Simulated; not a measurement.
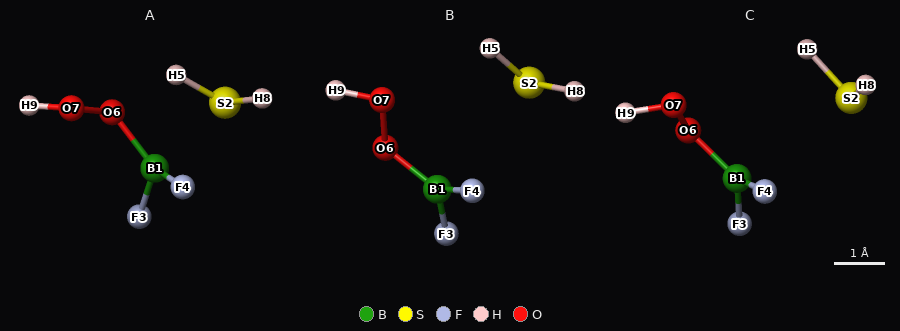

3 geometries from one relaxation of BH3SO2F2 (started from a transition state, displaced along its imaginary mode), in shuffled order. A ball-and-stick model, seen at a tilt.

Level of theory: RKS PBE0-D4/def2-TZVP. Settings: force threshold 0.005 eV/Å; at most 200 steps.

### Order the frames from highest to lowest energy.

A, C, B. They are steps 0, 16, 51, at +105.9 kJ/mol, +25.1 kJ/mol relative to the last. The energy falls by 105.9 kJ/mol in 48 accepted moves (51 points after the start). Largest force component: 4.1 eV/Å at the start, 0.0044 eV/Å at the end. The line search rejected the trial steps at points 11, 23, 29 of the run. The atom that moves furthest after the best rigid fit is O6 (0.92 Å). By element the largest moves are O 0.92 Å, H 0.67 Å, B 0.56 Å, S 0.42 Å, F 0.38 Å. Near-neighbour distances that change, for instance: B1–S2 2.179 → 3.056 Å, S2–O6 2.508 → 3.331 Å, S2–H5 1.261 → 1.343 Å, B1–O6 1.433 → 1.368 Å. Bond angles that change, for instance: F4–B1–O6 117.6° → 123.5°, F3–B1–F4 116.2° → 120.5°, B1–O6–O7 114.6° → 110.8°. Groups turn about B1–O6 by about 65°, O6–O7 by about 30°.

The PBE0-D4/def2-TZVP run behind this (9 atoms in its input) took 67 s of wall time on 8 threads of Intel Xeon Platinum 8488C. The command was `dft run in.yaml --threads 8 --pin off --events-out ev --progress --plain --max-ram 19148MiB`. The host was shared, and the program was a development build.
